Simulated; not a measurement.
# TcCl2 (1T sheet): Hubbard U and Hund's J by constrained RPA

Aim: U, U′ and J for the Tc t2g shell of TcCl2 (1T sheet).

Program: an electronic-structure code. Level of theory: non-magnetic PBEsol, then constrained RPA, plane waves, PAW. Results are calculated unless marked as measured.

### Step 1. The structure

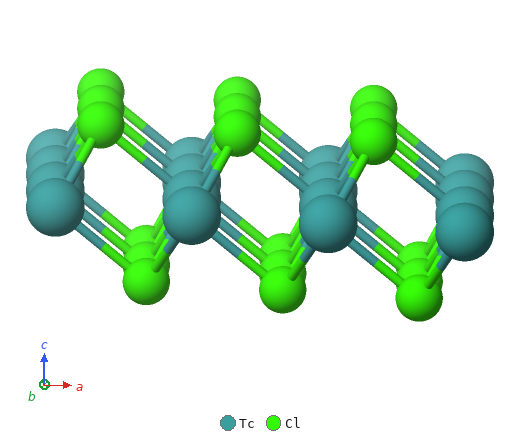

Start, viewed nearly edge on; technetium teal, chlorine green. 3×3×1 cells are drawn. Some periodic images of atoms are drawn too.

The cell holds 3 atoms: 1 Tc and 2 Cl. Its edges and angles: a = 3.234 Å, b = 3.234 Å, c = 30.112 Å, α = 90.0°, β = 90.0°, γ = 120.0°. Vacuum lies along c.

The structure was relaxed with PBEsol. The structure was generated from a model, not taken from a measurement. At the settings of the band run the largest force is still 0.11 eV/Å. The runs that relaxed it are not among those shown. The program's search for lower electronic states was switched off, so nothing shows that the state found is the lowest. The default PAW set here is soft_2. Its files were made with PBE. The Coulomb interaction is cut off across the vacuum.

### Step 2. PBEsol bands and orbital weights

This step: DFT, PBEsol, plane waves, PAW.

Input file input.yaml:

```yaml
crystal:
  lattice:
    - [-2.28695259, 0.0, -2.28695259]
    - [0.0, 2.28695259, 2.28695259]
    - [17.38503569, 17.38503569, -17.38503569]
  atoms:
    - { symbol: Tc, position: [0.0, 0.0, 0.3180797022] }
    - { symbol: Cl, position: [0.3333333333, 0.6666666667, 0.3689287718] }
    - { symbol: Cl, position: [0.6666666667, 0.3333333333, 0.2672306326] }
  periodic: [true, true, false]
kpoints:
  mp_grid: { grid: [12, 12, 1] }
  band_path:
    path:
      - [0.0, 0.0, 0.0]
      - [0.5, 0.0, 0.0]
      - [0.33333333, 0.33333333, 0.0]
      - [0.0, 0.0, 0.0]
    npoints: 10
hamiltonian:
  xc: pbesol
scf:
  occupations: { method: gaussian, width: 0.08 }
  n_extra_bands: 19
  max_iter: 150
  lower_state_search: "off"
output:
  eigenvalues: true
  forces: true
  stress: true
  fatbands: true
  write_density: true
  write_potential: true
  elf: true
  volumetric_format: npy
```

Launch:

```console
> dft run input.yaml --threads 4 --pin off --max-ram 14745MiB --backend cpu --events-out ev --progress --plain --runs-dir out
```

Numbers of over 12 decimals in the logs are rounded to 6 here.

What it wrote:

```text
scf.n_extra_bands = 19 over 15 filled bands (N_el = 29.0): the run solves 34 bands
Engine: dft, aarch64-unknown-linux-gnu
Pseudopotentials: kind: paw
Pseudopotential: Tc, paw, valence charge 15, recommended cutoff 500 eV (normal), Tc.paw
Pseudopotential: Cl, paw, valence charge 7, recommended cutoff 420 eV (normal), Cl.paw
Functional definition: PBEsol
  exchange = pbesol_x
  correlation = pbesol_c
Crystal: 3 atoms, lattice volume = 272.779 Å³
Basis set: ecut = 500 eV, 6859 PW (Γ), exchange–correlation on 48×48×450 points (8 copies of the dense FFT grid, shifted against one another)
Bands: 34, of which v1, the nominal top of the filled ones, is band 15 counted from 1 (14 counted from 0)
Symmetry: 12 space group operations
Space group: P-3m1 (ITA 164), of the structure as read, at distance tolerance 6.5e-5 Å
k-points: 19 of 144
Non-local potential: Tc, projectors of the file, l = 0: 3, l = 1: 3, l = 2: 2, l = 3: 2
Non-local potential: Cl, projectors of the file, l = 0: 2, l = 1: 2, l = 2: 2
PAW form: soft (Blöchl's): semilocal exchange-correlation on the pseudo side does not see the compensation charge
PAW frozen core: Tc, regenerated for the run's functional, and the local potential with it (the file was generated under x = pbe(κ = 0.804, μ = 0.219515), c = pbe(β = 0.066725))
PAW frozen core: Cl, regenerated for the run's functional, and the local potential with it (the file was generated under x = pbe(κ = 0.804, μ = 0.219515), c = pbe(β = 0.066725))
PAW one-centre angular grid: Tc, 590 points (default); XC on 64 Gauss nodes
PAW one-centre angular grid: Cl, 110 points (default); XC on 64 Gauss nodes
Initial density: superposition of atomic densities (neutral atoms: chi_scale 0, normalization atom)
Initial wavefunctions: pseudopotential atomic-orbital guess
Functional: x = pbesol(κ = 0.804, μ = 0.123457), c = pbesol(β = 0.046)
SCF iter   1: F=—  HF=-7460.735194 eV  |F-HF|=—  |Δ(HF+E_count)|=         —  Δρ=3.10e-2  dr2=4.14e0  ethr=3.10e-3  ⟨swp⟩=12.0  Hψ=5246  notcnv=0  defer=136
preconditioner: auto → LDOS  [insulator: Δε(μ)=0.170 eV  Ē_g=15.460 eV  σ=0.080 eV  W_gap=0.79  n_scr=16 (ndim 8)  ℏωp=10.3 eV  f_vac=0.774  D(μ)=1.36/eV (n_scr^D=8)  ε∞_Penn≈1.4  β→1.0]
SCF iter   2: F=—  HF=-7460.936989 eV  |F-HF|=—  |Δ(HF+E_count)|=   2.02e-1  Δρ=2.58e-2  dr2=5.31e0  ethr=3.10e-3  ⟨swp⟩=4.9  Hψ=1457  notcnv=0  defer=243
SCF iter   3: F=—  HF=-7459.941297 eV  |F-HF|=—  |Δ(HF+E_count)|=   9.96e-1  Δρ=6.28e-3  dr2=3.69e-2  ethr=3.10e-3  ⟨swp⟩=3.1  Hψ=1201  notcnv=0  defer=231
SCF iter   4: F=—  HF=-7459.939559 eV  |F-HF|=—  |Δ(HF+E_count)|=   1.74e-3  Δρ=1.50e-3  dr2=5.99e-3  ethr=1.27e-4  ⟨swp⟩=3.3  Hψ=1281  notcnv=0  defer=243
SCF iter   5: F=—  HF=-7459.938120 eV  |F-HF|=—  |Δ(HF+E_count)|=   1.44e-3  Δρ=3.52e-4  dr2=2.41e-4  ethr=2.07e-5  ⟨swp⟩=3.4  Hψ=954  notcnv=0  defer=243
SCF iter   6: F=—  HF=-7459.938255 eV  |F-HF|=—  |Δ(HF+E_count)|=   1.36e-4  Δρ=1.62e-4  dr2=6.49e-5  ethr=8.30e-7  ⟨swp⟩=3.7  Hψ=943  notcnv=0  defer=243
SCF iter   7: F=—  HF=-7459.938268 eV  |F-HF|=—  |Δ(HF+E_count)|=   1.25e-5  Δρ=4.85e-5  dr2=6.13e-6  ethr=2.24e-7  ⟨swp⟩=2.5  Hψ=805  notcnv=0  defer=243
SCF iter   8: F=—  HF=-7459.938272 eV  |F-HF|=—  |Δ(HF+E_count)|=   4.49e-6  Δρ=1.25e-5  dr2=4.04e-7  ethr=2.11e-8  ⟨swp⟩=2.5  Hψ=716  notcnv=0  defer=243
SCF iter   9: F=-7459.938273 eV  HF=-7459.938273 eV  |F-HF|=3.01e-8  |Δ(HF+E_count)|=   6.08e-7  Δρ=2.22e-6  dr2=1.18e-8  ethr=3.45e-10  ⟨swp⟩=31.4  Hψ=8812  notcnv=0
SCF 1 converged in 9 iterations: F = -7459.938273 eV  dr2 = 1.18e-8
  greatest PAW one-centre occupation: 0.989 electrons in one spin orbital (limit 2), on the Tc atom at site 0 (counted from 0), in its partial waves of l = 0
NSCF: frozen V_eff on 31 k-points
WARN: The input density's exchange-correlation potential varies sharply where the density is thin. Do not read a vacuum level from v_tot or v_xc, or from such a field of the output density. On a cell that repeats whose density bears no net charge and no dipole along the vacuum's axis use v_es (v_loc + v_h of the components); under efield.dipole_correction with no amplitude use v_es + v_field, which holds any external [...]
SCF converged after 9 iterations
Free energy (F): -7459.938273 eV
Harris-Foulkes:  -7459.938273 eV  (|F-HF|=3.01e-8)
Internal energy: -7459.931602 eV  (E = F + TS)
E sigma→0 (E₀):  -7459.934937 eV
Entropy (-TS):   -0.006671 eV (-2.224 meV/atom)
Fermi energy:    -3.820205 eV
--- Per-component energies (eV) ---
  E_band       = -637.049563
  E_kinetic    = 950.514981
  E_local      = -53911.173137  (includes V_loc(G=0)·N_el)
  E_nonlocal   = 347.077328
  E_hartree    = 26314.626287
  E_xc         = -449.272476
  E_vxc        = -536.148937  (∫ρ·V_xc dr)
  E_paw        = -4503.561305  (= ΣΔE_a)
  E_vpaw       = -116.580436  (= ΣTr[D̂ρ^β])
  E_aug_tail   = 0.000061  (compensation charges beyond the density's cutoff)
  E_ewald      = 23791.472950
  E_core_change = 0.383709  (= ΣΔE_core)
  E_smearing   = -0.006671  (= −TS)
  E_closure    = 0.000000  (closes the sum)
  Σ components = -7459.938273   (vs F -7459.938273, Δ=0.00e0)
--- Forces (eV/Å), atoms counted from 1 ---
  atom   1  Tc     0.00000000     0.00000000    -0.00000000
  atom   2  Cl    -0.06362164    -0.06362164     0.06362164
  atom   3  Cl     0.06362164     0.06362164    -0.06362164
  max |Σ_I F_I| component: 0.00e0 eV/Å
--- 2D stress c σ (N/m, compression-positive) ---
        0.348096      -0.174048       0.174048
       -0.174048       0.348096       0.174048
        0.174048       0.174048       0.348096
  P = ½ c Tr σ = 0.5221 N/m
--- Band table (eV; the first three rows and the last of 19) ---
  k-point 0: bands = [... 11 lower, -7.7514, -5.8669, -5.5666, -5.5666, -3.1831, -3.1831, -0.9815 (-0.9817°), -0.3991 (-0.4032°), ... 15 higher]
  k-point 1: bands = [... 11 lower, -7.9223, -5.8294, -5.4625, -5.3729, -3.3362, -3.1844, -0.7390 (-0.7393°), -0.2516 (-0.2561°), ... 15 higher]
  k-point 2: bands = [... 11 lower, -8.2538, -5.9883, -5.1281, -4.9647, -3.4816, -3.1555, -0.1743 (-0.1749°), 0.1578 (0.1531°), ... 15 higher]
  k-point 18: bands = [... 11 lower, -10.1143, -4.6202, -4.6202, -4.4349, -2.5841, -2.5841, 1.8015, 3.0317, ... 15 higher]
  ° read free of the cell's end (the report's vacuum.weakly_bound_levels)
```

Run time: 11 s. Hardware: 4 threads of Arm Neoverse V1, shared host; peak memory 0.74 GiB; 43 s of CPU time.

The electronic bands at the labelled points (eV, zero at the Fermi level):

```
point  band 12  band 13  band 14  band 15  band 16  band 17  band 18  band 19
    Γ    -3.93    -2.05    -1.75    -1.75     0.64     0.64     2.84     3.42
    M    -4.88    -3.06     0.08     0.31     1.05     2.02     3.92     4.54
    K    -6.29    -0.80    -0.80    -0.61     1.24     1.24     5.62     6.85
    Γ    -3.93    -2.05    -1.75    -1.75     0.64     0.64     2.84     3.42
```

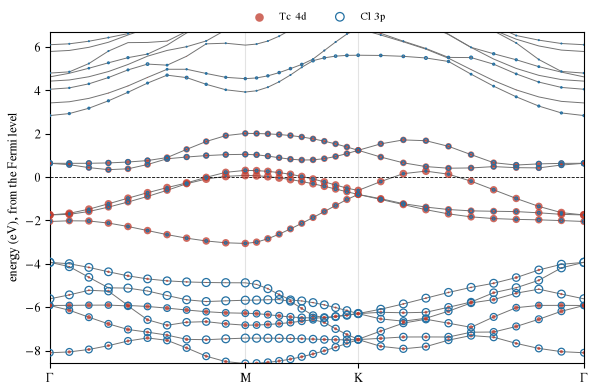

Electronic bands along the path; dots are coloured as in the legend, and their area grows with the weight.

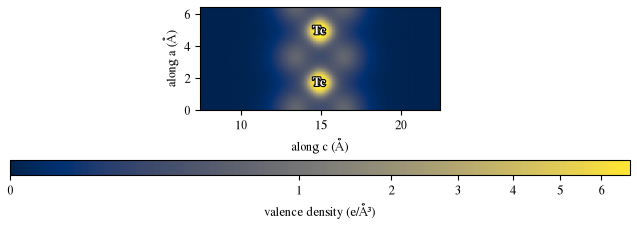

Valence density in the ca plane at fractional y = 0.000, with atoms of Tc within 0.2 Å of it. It is the smooth field of the valence electrons, not physical close to the nuclei. The map starts off the cell's origin, so that atoms lie inside it. The colour scale is stretched toward low values. The far vacuum is left out of the map.

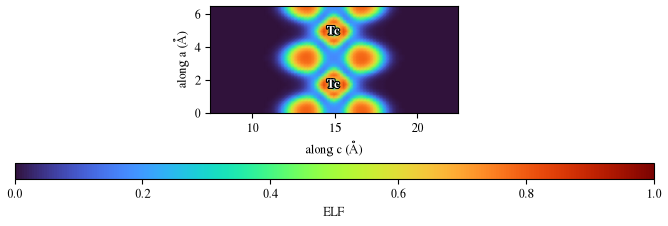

ELF in the ca plane at fractional y = 0.000, with atoms of Tc within 0.2 Å of it. It is the smooth field of the valence electrons, not physical close to the nuclei. The map starts off the cell's origin, so that atoms lie inside it. The far vacuum is left out of the map.

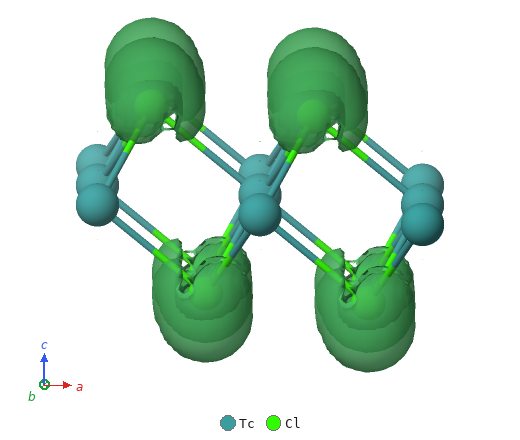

Surface of ELF = 0.83. 2×2×1 cells are drawn.

### Step 3. Constrained RPA: Tc t2g, bands v3 to v1, 6×6×1 mesh, medium accuracy

Constrained RPA screens the interaction with every transition except those inside the target bands, which a later many-body model would treat itself.

This step: constrained RPA on PBEsol, plane waves, PAW.

input.yaml, the sections that differ from step 2:

```yaml
kpoints:
  mp_grid: { grid: [12, 12, 1] }
output:
  crpa:
    kmesh: [6, 6, 1]
    target_bands: [v3, v1]
    projections: [{ species: Tc, l: d, shell: 4, orbitals: [dxz, dyz, dxy] }]
  local_orbitals:
    kmesh: [12, 12, 1]
    orbitals: [{ species: Tc, l: d, shell: 4, orbitals: [dxz, dyz, dxy] }]
    window: { bands: [v3, v1] }
    seedname: lo
# crystal, hamiltonian, scf: as in step 2
```

What it wrote:

```text
[...]
Crystal: 3 atoms, lattice volume = 272.779 Å³
Basis set: ecut = 500 eV, 6859 PW (Γ)
Bands: 34, of which v1, the nominal top of the filled ones, is band 15 counted from 1 (14 counted from 0)
Symmetry: 12 space group operations
[...]
k-points: 19 of 144
[...]
SCF iter   1: F=—  HF=-7460.735158 eV  |F-HF|=—  |Δ(HF+E_count)|=         —  Δρ=3.10e-2  dr2=4.14e0  ethr=3.10e-3  ⟨swp⟩=11.9  Hψ=5225  notcnv=0  defer=138
[...]
SCF iter   9: F=-7459.938264 eV  HF=-7459.938264 eV  |F-HF|=2.14e-8  |Δ(HF+E_count)|=   6.15e-7  Δρ=2.00e-6  dr2=8.84e-9  ethr=3.45e-10  ⟨swp⟩=19.8  Hψ=6104  notcnv=0
SCF 1 converged in 9 iterations: F = -7459.938264 eV  dr2 = 8.84e-9
[...]
NSCF: frozen V_eff on 22 k-points
[...]
cRPA screening: q 1/36
cRPA screening: q 2/36
cRPA screening: q 8/36 (q-point 3)
cRPA screening: q 14/36 (q-point 4)
cRPA screening: q 17/36 (q-point 8)
cRPA screening: q 23/36 (q-point 9)
cRPA screening: q 35/36 (q-point 15)
SCF converged after 9 iterations
Free energy (F): -7459.938264 eV
[...]
Internal energy: -7459.931593 eV  (E = F + TS)
E sigma→0 (E₀):  -7459.934928 eV
Entropy (-TS):   -0.006671 eV (-2.224 meV/atom)
Fermi energy:    -3.820128 eV
[...]
--- Band table (eV; the first three rows and the last of 19) ---
  k-point 0: bands = [... 11 lower, -7.7513, -5.8668, -5.5666, -5.5666, -3.1831, -3.1831, -0.9804, -0.3981, ... 15 higher]
  k-point 1: bands = [... 11 lower, -7.9222, -5.8293, -5.4624, -5.3728, -3.3361, -3.1843, -0.7378, -0.2507, ... 15 higher]
  k-point 2: bands = [... 11 lower, -8.2538, -5.9883, -5.1280, -4.9646, -3.4816, -3.1555, -0.1729, 0.1586, ... 15 higher]
  k-point 18: bands = [... 11 lower, -10.1142, -4.6201, -4.6201, -4.4348, -2.5840, -2.5840, 1.8016, 3.0319, ... 15 higher]
  the weakly bound empty levels are not read free of the cell's end (no_gap_told)
--- cRPA (band scheme, projected local orbitals): target bands 13..15 (1-based), 3 Wannier function(s), 6×6×1 mesh, 30 bands' worth read of 35 solved, ecut_chi 136.0 eV, v(q+G=0) probe_charge, pair densities all_electron ---
  χ-basis size per q: N_G = 939..1011
  window electrons = 5.0000, filled by tetrahedron_uncorrected; constrained ε̄⁻¹(q = 0, 0) head = 0.604299; min gauge Gram eig = 0.7294
  Kanamori averages over each shell's own Wannier functions (sites counted from 0, functions from 1):
    Site 0, 4D, 3 of 5 d orbitals (Wannier functions 1, 2, 3; wannier90's mr 2, 3, 5):
      screened: U = 3.3134 eV, U' = 2.6473 eV, J = 0.3082 eV
      screened, to within: U = 1.1e-2 eV, U' = 1.1e-2 eV, J = 9.2e-4 eV
      bare: V = 12.1853 eV, V' = 11.2330 eV, J = 0.4491 eV
  Hermiticity witness max|P − P†| over intra, direct and exchange elements: 8.88e-15 eV (screened), 1.38e-17 eV (bare)
  Reality witness max|Im| over intra, direct and exchange elements: 6.90e-17 eV (screened), 3.78e-17 eV (bare)
```

Elapsed: 1.8 min, on 4 threads; peak memory 1.8 GiB.

This step gave:

```
U                                                 : 3.313 eV
U prime (inter-orbital)                           : 2.647 eV
J                                                 : 0.3082 eV
bare V                                            : 12.19 eV
bare J                                            : 0.4491 eV
stated bound on U                                 : 0.01044 eV
U over bare V                                     : 0.2719
electrons in the window                           : 5.000
head of the constrained inverse dielectric matrix : 0.6043
least eigenvalue of the projection's overlap      : 0.7294
target functions                                  : 3
bands in the sums                                 : 30
r.m.s. miss of the model bands                    : 0.001174 eV
width of the target bands                         : 3.370 eV
weight of the projected orbitals in the window    : 0.8592
```

On the Tc t2g shell, screening brings the on-site interaction from 12.2 eV down to U = 3.31 eV.

Kanamori averages over each shell's functions. Crpa shells, by row:

```
site  element  shell  orbitals  U (eV)  U' (eV)  J (eV)  bare V (eV)  bare V' (eV)  bare J (eV)  bound on U (eV)
   1       Tc     4D         3   3.313    2.647  0.3082        12.19         11.23       0.4491          0.01044
```

Density-density elements U_iijj, eV. U matrix, by row:

```
orbital  Tc1 dxz  Tc1 dyz  Tc1 dxy
Tc1 dxz    3.313    2.647    2.647
Tc1 dyz    2.647    3.313    2.647
Tc1 dxy    2.647    2.647    3.313
```

Exchange elements U_ijji, eV. J matrix, by row:

```
orbital  Tc1 dxz  Tc1 dyz  Tc1 dxy
Tc1 dxz        -    0.308    0.308
Tc1 dyz    0.308        -    0.308
Tc1 dxy    0.308    0.308        -
```

Projected local orbitals of the target window. Electronic bands along the path, in eV, zero at the Fermi level; # counts the bands kept:

```
point     #1     #2     #3
    Γ  -2.05  -1.75  -1.75
    M  -3.06   0.08   0.31
    K  -0.80  -0.80  -0.61
    Γ  -2.05  -1.75  -1.75
```

The same for Kohn-Sham, solved directly:

```
point     #1     #2     #3
    Γ  -2.05  -1.75  -1.75
    M  -3.06   0.08   0.31
    K  -0.80  -0.80  -0.61
    Γ  -2.05  -1.75  -1.75
```

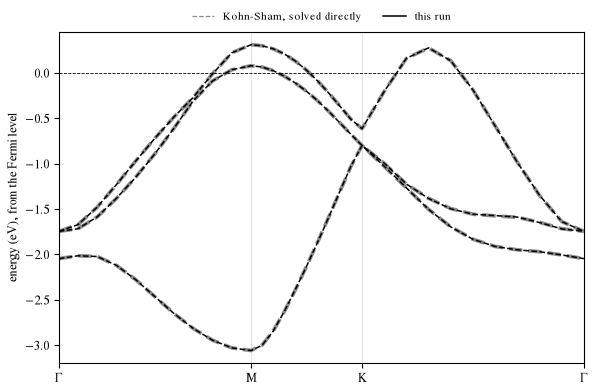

Electronic bands along the path; dashed: Kohn-Sham, solved directly.

Onsite levels, by row:

```
orbital  level less Fermi level (eV)
Tc1 dxz                        -1.09
Tc1 dyz                        -1.09
Tc1 dxy                        -1.09
```

Largest distinct elements between sites. Hoppings, by row:

```
   from       to     cell  distance (Å)   t (eV)
Tc1 dxy  Tc1 dxy    1 1 0         3.234  -0.6385
Tc1 dyz  Tc1 dyz   -1 0 0         3.234   0.1421
Tc1 dxy  Tc1 dyz    0 1 0         3.234   0.0316
Tc1 dxy  Tc1 dxy  -3 -3 0         9.703  -0.0267
Tc1 dyz  Tc1 dyz  -2 -1 0         5.602   0.0118
Tc1 dxz  Tc1 dxy   0 -2 0         6.468   0.0118
Tc1 dxz  Tc1 dyz    1 3 0         8.557    0.009
Tc1 dyz  Tc1 dxy   1 -1 0         5.602  -0.0086
Tc1 dxy  Tc1 dxy  -2 -2 0         6.468  -0.0061
Tc1 dxz  Tc1 dxy  -3 -2 0         8.557   0.0058
Tc1 dxy  Tc1 dxy    4 4 0         12.94  -0.0056
Tc1 dyz  Tc1 dyz   -1 1 0         5.602   0.0049
```

(Part 1 of 3 ends here.)

[Paths, hosts, dates, memory and timing lines, banners, echoed tables and standing remarks are left out of the program output.]

[Logs are printed without paths, hosts, clocks, repeated set-up lines and the standing remarks that a program may print on its own settings, such as how far it seeks lower states.]

[Runs of the session that timed out or met a known fault of the program may be left out.]

[Hosts, paths, dates, database ids (printed as entryN), source tags and the programs' standing remarks are cut or masked in the printed files.]
